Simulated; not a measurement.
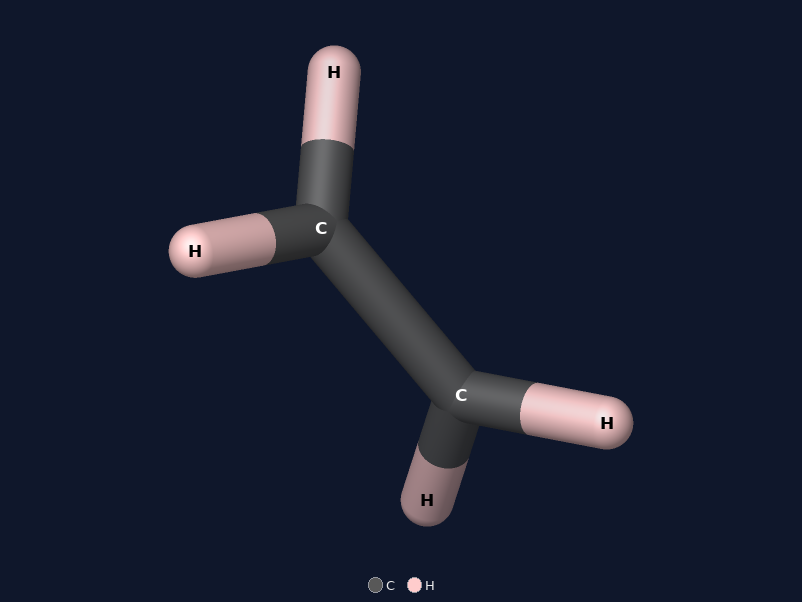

The structure as it stands in the input.

Input file:

```yaml
crystal:
  periodic: [false, false, false]
  atoms:
    - {symbol: C, position_ang: [-0.167148, -0.694392, -0.095369]}
    - {symbol: C, position_ang: [0.167150, 0.694391, 0.095374]}
    - {symbol: H, position_ang: [-1.193807, -1.020308, -0.241645]}
    - {symbol: H, position_ang: [0.594330, -1.470131, -0.100409]}
    - {symbol: H, position_ang: [0.397551, 1.347173, -0.742742]}
    - {symbol: H, position_ang: [0.201933, 1.143266, 1.084791]}
basis:
  gaussian: {orbitals: "6-31G*"}
magnetization: {spin_polarized: true, initial_magnetization: 2}
hamiltonian: {xc: {name: r2SCAN}, dispersion: rvv10}
md: {timestep: 0.5 fs, n_steps: 30, ensemble: nvt_langevin, temperature: 1000, initial_velocities: maxwell_boltzmann, friction: 0.01, seed: 496}
```

Command:

```sh
dft run in.yaml --threads 4 --pin off --events-out ev --progress --plain --max-ram 10444MiB
```

What the program printed (its end):

```
mean field -2133.40282592 eV, -78.4011077801 hartree, gradient 2.9e-5 eV, S^2 2.007118; 1 other end points of the search recorded, 0 dependent functions left out
the calculation of the forces begins
reference -2133.40283147 eV, -78.4011079841 hartree; 9, 7 occupied and 29, 31 virtual orbitals, 510 factors
md step    30: t =    15.00 fs  T =   303.0 K  F+E_penalty+E_count = -2133.40282592 eV  E_kin = 0.235003 eV  (27 SCF iters)
Total energy: -2133.40283147 eV, -78.4011079841 hartree
Atom 0 at    -0.210695    -0.686575    -0.015137 Å, force     1.821644     0.091700     0.181926 eV/Å
Atom 1 at     0.210364     0.718757     0.093369 Å, force    -0.751089    -0.042547    -0.535483 eV/Å
Atom 2 at    -1.222574    -0.978843    -0.150511 Å, force    -1.015133    -0.222985    -0.351940 eV/Å
Atom 3 at     0.573111    -1.419995    -0.270655 Å, force    -0.452344     0.050246     0.371135 eV/Å
Atom 4 at     0.383562     1.192794    -0.903070 Å, force    -0.187708     0.268086     0.879857 eV/Å
Atom 5 at    -0.138101     1.324569     0.954077 Å, force     0.584631    -0.144500    -0.545496 eV/Å
Dipole moment:    -0.072216     0.013627    -0.066943 e Å
```

The calculation finished and met its thresholds.

The spin state was imposed, and no run here compares it with a lower spin, which may lie lower.

The calculation behind this (6 atoms in its input) took 27 s of wall time on 4 threads of Arm Neoverse V1. The host was shared, so the time is rough. The program was a development build.
